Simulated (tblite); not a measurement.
**Geometry relaxation, with input and output: C3HN3 (charge +1)**

The run: geometry relaxation of C3HN3, charge +1, multiplicity 2, SMILES [c]1ncnc#[n+]1. Method and program: GFN2-xTB geometry optimisation, gas phase (tblite 0.8.0).

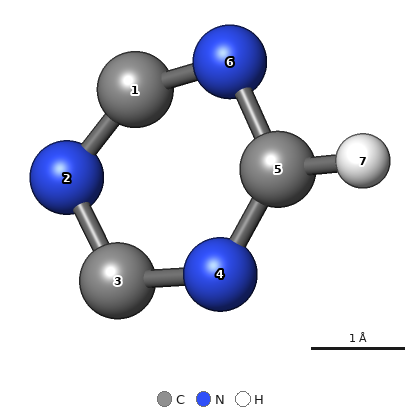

**Figure 1.** The structure as given in the input (ball-and-stick view, seen at a tilt; atoms are numbered from 1 in the order of the input).

## Input
```
{"job": {"kind": "relax", "xc": "GFN2-xTB", "basis": "xTB"}, "charge": 1, "multiplicity": 2}
C      1.018400    -0.466700     0.066600
N      0.174800    -1.359700    -0.079100
C     -1.048400    -0.769000    -0.093300
N     -1.172200     0.558500    -0.023400
C     -0.117500     1.309200     0.141300
N      1.147500     0.751100     0.165700
H     -0.185400     2.410200     0.198500
```

The first line tells a small driver script what to run in tblite; the rest is the geometry in Å.

Launch command:
```bash
OMP_NUM_THREADS=1 python <driver script> task.json out
```

## Log
```
step      E/eV     max force
  0    -408.65004    3.390
  1    -408.91491    1.439
  2    -408.99222    0.980
  3    -409.03077    0.631
  4    -409.03884    0.324
  5    -409.04106    0.121
  6    -409.04166    0.073
  7    -409.04222    0.084
  8    -409.04242    0.053
  9    -409.04253    0.028
 10    -409.04256    0.017
 11    -409.04259    0.014
 12    -409.04260    0.010
 13    -409.04261    0.005
```

## Trajectory as extended XYZ (Å, eV, eV/Å), 14 frames, from step=0 to step=13
```
7
Properties=species:S:1:pos:R:3:forces:R:3 step=0 energy=-408.65004
C     1.0184   -0.4667    0.0666    1.4730  -0.8340  -0.0500
N     0.1748   -1.3597   -0.0791   -2.4710   0.1540   0.0150
C    -1.0484   -0.7690   -0.0933    2.0460   2.7020   0.0520
N    -1.1722    0.5585   -0.0234    0.1420  -2.5010   0.1520
C    -0.1175    1.3092    0.1413    0.1650  -0.0080  -0.3380
N     1.1475    0.7511    0.1657   -1.3120   0.8400   0.1270
H    -0.1854    2.4102    0.1985   -0.0420  -0.3540   0.0440
7
Properties=species:S:1:pos:R:3:forces:R:3 step=1 energy=-408.91491
C     1.0395   -0.4786    0.0659    0.6950  -0.7660  -0.0830
N     0.1395   -1.3575   -0.0789   -0.2340   0.1300   0.1170
C    -1.0192   -0.7304   -0.0926    1.0830   0.5700  -0.0580
N    -1.1702    0.5228   -0.0213   -0.0350   0.4860   0.2450
C    -0.1151    1.3091    0.1365    0.0540   0.0820  -0.2310
N     1.1287    0.7631    0.1675   -1.4150  -0.2630  -0.0160
H    -0.1860    2.4051    0.1991   -0.1480  -0.2380   0.0250
7
Properties=species:S:1:pos:R:3:forces:R:3 step=2 energy=-408.99222
C     1.0566   -0.4952    0.0642    0.6110  -0.0020   0.0150
N     0.1278   -1.3547   -0.0767    0.3530  -0.4800   0.0480
C    -0.9932   -0.7119   -0.0935    0.2410   0.2630  -0.0540
N    -1.1704    0.5243   -0.0163   -0.3910   0.7330   0.1340
C    -0.1136    1.3106    0.1312   -0.1050   0.3430  -0.0980
N     1.0988    0.7607    0.1676   -0.5440  -0.8130  -0.0620
H    -0.1889    2.3997    0.1997   -0.1650  -0.0450   0.0160
7
Properties=species:S:1:pos:R:3:forces:R:3 step=3 energy=-409.03077
C     1.0804   -0.5043    0.0637   -0.1210  -0.5370  -0.0400
N     0.1250   -1.3633   -0.0747    0.3740  -0.0090   0.0340
C    -0.9722   -0.6924   -0.0949    0.1760  -0.2290  -0.0180
N    -1.1785    0.5352   -0.0109   -0.3230   0.5420   0.0230
C    -0.1148    1.3186    0.1261   -0.2550   0.0790  -0.0130
N     1.0712    0.7442    0.1666    0.2920  -0.1330  -0.0090
H    -0.1937    2.3956    0.2004   -0.1430   0.2870   0.0220
7
Properties=species:S:1:pos:R:3:forces:R:3 step=4 energy=-409.03884
C     1.0833   -0.5141    0.0630    0.0170   0.2200   0.0370
N     0.1290   -1.3650   -0.0738    0.0420  -0.1990  -0.0160
C    -0.9652   -0.6912   -0.0954   -0.0910   0.2240   0.0190
N    -1.1848    0.5440   -0.0096   -0.0690  -0.1690  -0.0380
C    -0.1188    1.3212    0.1249    0.0260  -0.0660   0.0170
N     1.0705    0.7396    0.1663    0.1830  -0.2650  -0.0380
H    -0.1967    2.3991    0.2009   -0.1080   0.2550   0.0180
7
Properties=species:S:1:pos:R:3:forces:R:3 step=5 energy=-409.04106
C     1.0828   -0.5135    0.0633   -0.0230  -0.0310   0.0090
N     0.1307   -1.3672   -0.0739   -0.0960  -0.0730  -0.0130
C    -0.9655   -0.6892   -0.0952    0.0630  -0.0450   0.0060
N    -1.1865    0.5436   -0.0100    0.0210  -0.0210  -0.0160
C    -0.1193    1.3203    0.1251    0.0940   0.0310   0.0230
N     1.0736    0.7361    0.1658    0.0200   0.0490  -0.0170
H    -0.1986    2.4034    0.2012   -0.0800   0.0890   0.0080
7
Properties=species:S:1:pos:R:3:forces:R:3 step=6 energy=-409.04166
C     1.0825   -0.5139    0.0635   -0.0400  -0.0570   0.0010
N     0.1297   -1.3688   -0.0741   -0.0330  -0.0350  -0.0030
C    -0.9646   -0.6894   -0.0951    0.0350   0.0000   0.0060
N    -1.1866    0.5434   -0.0103    0.0660  -0.0140  -0.0090
C    -0.1180    1.3207    0.1254    0.0350   0.0480   0.0140
N     1.0744    0.7359    0.1655    0.0050   0.0280  -0.0140
H    -0.2002    2.4056    0.2014   -0.0670   0.0290   0.0050
7
Properties=species:S:1:pos:R:3:forces:R:3 step=7 energy=-409.04222
C     1.0816   -0.5156    0.0637   -0.0380  -0.0070  -0.0030
N     0.1285   -1.3715   -0.0742    0.0180   0.0010   0.0070
C    -0.9628   -0.6888   -0.0949    0.0000  -0.0060   0.0000
N    -1.1853    0.5431   -0.0107    0.0740   0.0400   0.0020
C    -0.1162    1.3223    0.1260    0.0060   0.0240   0.0000
N     1.0752    0.7355    0.1647   -0.0170  -0.0240  -0.0100
H    -0.2036    2.4086    0.2018   -0.0430  -0.0270   0.0030
7
Properties=species:S:1:pos:R:3:forces:R:3 step=8 energy=-409.04242
C     1.0805   -0.5161    0.0638   -0.0170  -0.0020  -0.0050
N     0.1281   -1.3727   -0.0742    0.0240   0.0060   0.0100
C    -0.9621   -0.6888   -0.0948   -0.0180   0.0140  -0.0020
N    -1.1837    0.5435   -0.0109    0.0450   0.0270   0.0020
C    -0.1153    1.3233    0.1263   -0.0030   0.0120  -0.0060
N     1.0754    0.7349    0.1642   -0.0040  -0.0200  -0.0030
H    -0.2057    2.4095    0.2020   -0.0280  -0.0370   0.0040
7
Properties=species:S:1:pos:R:3:forces:R:3 step=9 energy=-409.04253
C     1.0796   -0.5165    0.0637    0.0040   0.0030  -0.0040
N     0.1281   -1.3734   -0.0740    0.0040   0.0120   0.0090
C    -0.9621   -0.6885   -0.0947   -0.0110   0.0100  -0.0020
N    -1.1819    0.5441   -0.0110    0.0030   0.0120   0.0000
C    -0.1146    1.3240    0.1263    0.0060  -0.0060  -0.0090
N     1.0757    0.7344    0.1639    0.0090  -0.0080   0.0010
H    -0.2076    2.4095    0.2022   -0.0160  -0.0220   0.0050
7
Properties=species:S:1:pos:R:3:forces:R:3 step=10 energy=-409.04256
C     1.0795   -0.5165    0.0637    0.0100  -0.0010  -0.0030
N     0.1282   -1.3733   -0.0738   -0.0060   0.0090   0.0070
C    -0.9622   -0.6883   -0.0947   -0.0060   0.0080  -0.0010
N    -1.1815    0.5444   -0.0111   -0.0080   0.0030  -0.0020
C    -0.1143    1.3240    0.1262    0.0080  -0.0100  -0.0070
N     1.0759    0.7342    0.1638    0.0130   0.0010   0.0010
H    -0.2083    2.4091    0.2023   -0.0120  -0.0110   0.0050
7
Properties=species:S:1:pos:R:3:forces:R:3 step=11 energy=-409.04259
C     1.0796   -0.5166    0.0635    0.0120  -0.0030   0.0000
N     0.1281   -1.3730   -0.0735   -0.0130   0.0050   0.0040
C    -0.9625   -0.6880   -0.0948    0.0010   0.0010   0.0000
N    -1.1812    0.5448   -0.0111   -0.0130  -0.0040  -0.0050
C    -0.1138    1.3239    0.1259    0.0080  -0.0080  -0.0030
N     1.0763    0.7341    0.1638    0.0120   0.0060  -0.0010
H    -0.2092    2.4084    0.2025   -0.0060   0.0020   0.0050
7
Properties=species:S:1:pos:R:3:forces:R:3 step=12 energy=-409.04260
C     1.0798   -0.5167    0.0634    0.0080  -0.0040   0.0020
N     0.1278   -1.3727   -0.0732   -0.0100   0.0020   0.0020
C    -0.9627   -0.6878   -0.0948    0.0020  -0.0020   0.0010
N    -1.1812    0.5451   -0.0113   -0.0080  -0.0040  -0.0050
C    -0.1134    1.3237    0.1256    0.0040  -0.0050   0.0000
N     1.0768    0.7340    0.1637    0.0050   0.0060  -0.0040
H    -0.2099    2.4079    0.2028   -0.0010   0.0060   0.0040
7
Properties=species:S:1:pos:R:3:forces:R:3 step=13 energy=-409.04261
C     1.0801   -0.5168    0.0634    0.0030  -0.0010   0.0020
N     0.1276   -1.3726   -0.0730   -0.0030   0.0010   0.0020
C    -0.9627   -0.6876   -0.0948    0.0010  -0.0020   0.0010
N    -1.1813    0.5452   -0.0114   -0.0020  -0.0020  -0.0040
C    -0.1132    1.3235    0.1255    0.0000   0.0000   0.0010
N     1.0770    0.7340    0.1636    0.0000   0.0010  -0.0040
H    -0.2103    2.4079    0.2030    0.0010   0.0030   0.0040
```

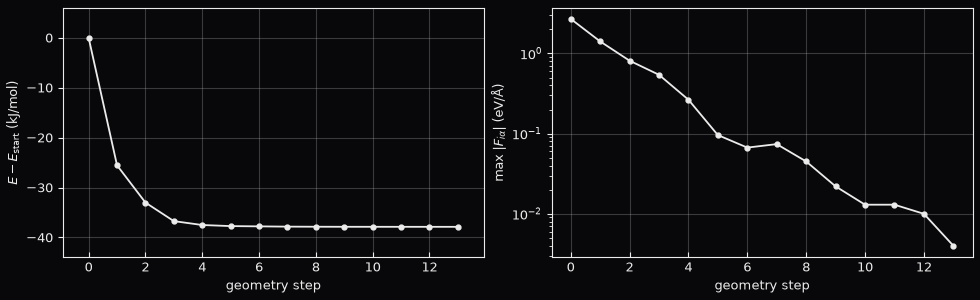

**Figure 2.** Progress of the relaxation, step by step (steps are counted from 0).

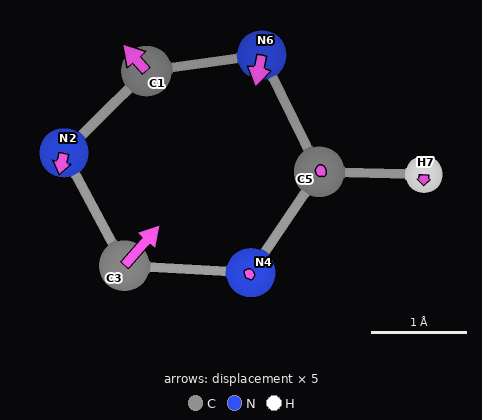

**Figure 3.** The starting structure with the displacements as pink arrows, magnified 5 times (ball-and-stick view, seen at a tilt). The two geometries are laid on each other by the best rigid fit. After 13 geometry steps the energy has fallen by 37.9 kJ/mol. The largest force component goes from 2.7 to 0.004 eV/Å. The atom that moves furthest after the best rigid fit is C3 (0.12 Å). By element the largest moves are C 0.12 Å, N 0.07 Å, H 0.03 Å. Among the contacts that change: C3–N4 1.335 → 1.255 Å, N2–C3 1.358 → 1.288 Å, C5–N6 1.383 → 1.329 Å, C1–N2 1.237 → 1.288 Å. Among the angles that change: N2–C3–N4 121.0° → 132.0°, N2–C1–N6 142.8° → 132.0°, C1–N6–C5 107.6° → 116.2°. (Atoms are counted from 1 in the order of the input.)

## Key numbers

- outcome: converged
- total energy: −409.0426 eV
- hardware: 1 CPU thread, shared host
- peak memory: 0.35 GiB

Time and hardware: the GFN2-xTB geometry optimisation behind this (7 atoms in its input) took 0.05 s of wall time on one thread of Arm Neoverse V1. The machine was shared with other jobs.
